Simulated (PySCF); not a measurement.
# C$_{5}$H$_{8}$FO$_{2}$S (doublet): what the fields show

The calculation's input:

```
{"job": {"kind": "epr", "basis": "pcH-1"}, "charge": 0, "multiplicity": 2}
C     -0.947877     1.542058    -1.084710
C     -0.381476     0.652733    -0.158420
F     -0.808206     0.776560     1.122304
S     -1.038482    -1.209124    -0.713168
C     -2.699334    -1.122495     0.001042
C      1.108467     0.372078    -0.254277
O      1.726711     0.473605    -1.278422
O      1.591216    -0.009536     0.916107
C      2.968517    -0.361239     0.977251
H     -0.502291     1.618519    -2.056147
H     -1.889715     2.013592    -0.882607
H     -3.101522    -2.128293    -0.072484
H     -3.315031    -0.435611    -0.571494
H     -2.635759    -0.821277     1.042073
H      3.517632     0.441177     1.471947
H      3.359690    -0.513357    -0.030079
H      3.040463    -1.277360     1.561174
```

Launched as:

```sh
OMP_NUM_THREADS=1 python probes_run.py task.json out
```

Geometry: GFN2-xTB.

All numbers below come from PySCF, UKS B3LYP, pcH-1 on C F H O S, non-relativistic, mean-field spin-orbit, GIAO.

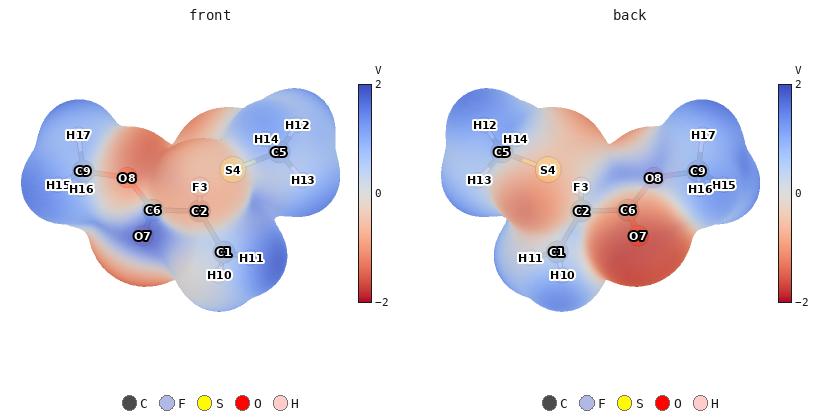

Figure 1. The molecular electrostatic potential painted on the density surface at 0.004 e/bohr³, seen from the front and from behind; red is negative and blue positive.

Q: Which sites attract a positive test charge, and which a negative one?

A: A positive charge is drawn to the negative regions and a negative charge to the positive ones. The most negative region (about −1.7 V) lies over O7, the most positive (about +1.6 V) over C6 and H11. O7 is a likely acceptor of a hydrogen bond.

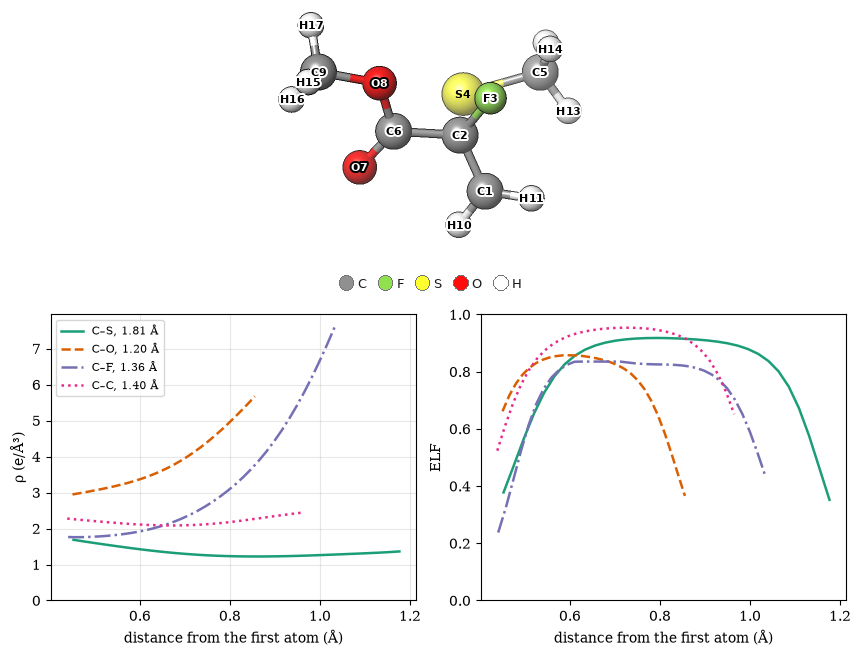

Figure 2. Electron density and electron localisation function along straight lines between neighbouring atoms. The curves leave out the atomic cores. The structure is drawn too.

Q: Compare the contacts.

A: C–S (1.81 Å): ρ at the midpoint is about 1.2 e/Å³; the ELF peaks at about 0.90 between the atoms (a shared electron pair).
C–O (1.20 Å): ρ at the midpoint is about 3.4 e/Å³; the ELF peaks at about 0.85 between the atoms; a short, multiple covalent bond.
C–F (1.36 Å): ρ is about 2.2 e/Å³ halfway, with its minimum of 1.8 e/Å³ about 0.5 Å from C; the ELF peaks at about 0.85 between the atoms; a shared but strongly polarised pair.
C–C (1.40 Å): the density is about 2.1 e/Å³ at the midpoint; the ELF peaks at about 0.95 between the atoms, as expected for localised, covalent bonding.

Time and hardware: the PySCF run behind this (17 atoms in its input) took 2.5 min (wall time) on one thread of Arm Neoverse V2, with a peak memory of 1.1 GiB. The host was shared, so the time is rough.
